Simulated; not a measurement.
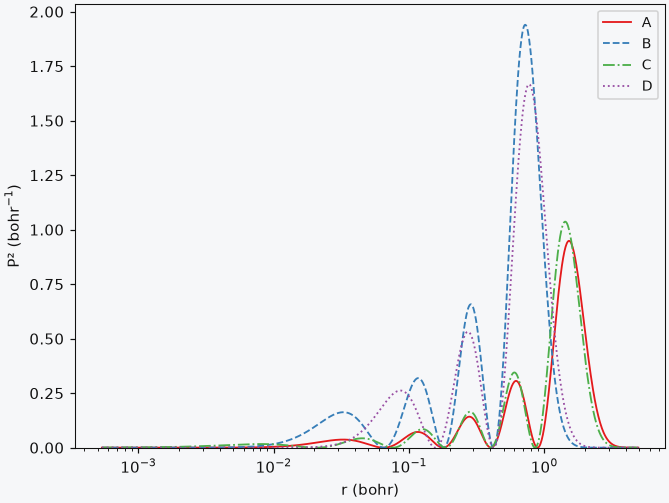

Np⁷⁺ (Z = 93, 86 electrons) in the configuration [Rn]. The calculation used the in-house radial solver at this level: non-relativistic Kohn-Sham, PBE, spin-polarised, spherical densities, point nucleus.

```
Z 93
configuration [Rn]
relativity non-relativistic
functional pbe,pbe
spin polarised
nucleus point
```

The plot shows the radial probability densities P² of 6p, 5p, 5d and 6s.

> Which curve belongs to which orbital?

A is 6p; B is 5p; C is 6s; D is 5d. 5p: outer maximum at 0.723 bohr, ⟨r⟩ = 0.765 bohr, 3 nodes, eigenvalue −297.4 eV; 5d: outer maximum at 0.772 bohr, ⟨r⟩ = 0.838 bohr, 2 nodes, eigenvalue −207.2 eV; 6s: outer maximum at 1.43 bohr, ⟨r⟩ = 1.50 bohr, 5 nodes, eigenvalue −117.7 eV; 6p: outer maximum at 1.52 bohr, ⟨r⟩ = 1.61 bohr, 4 nodes, eigenvalue −100.5 eV.

The run behind this took 0.25 s of wall time on one thread (processor not recorded).
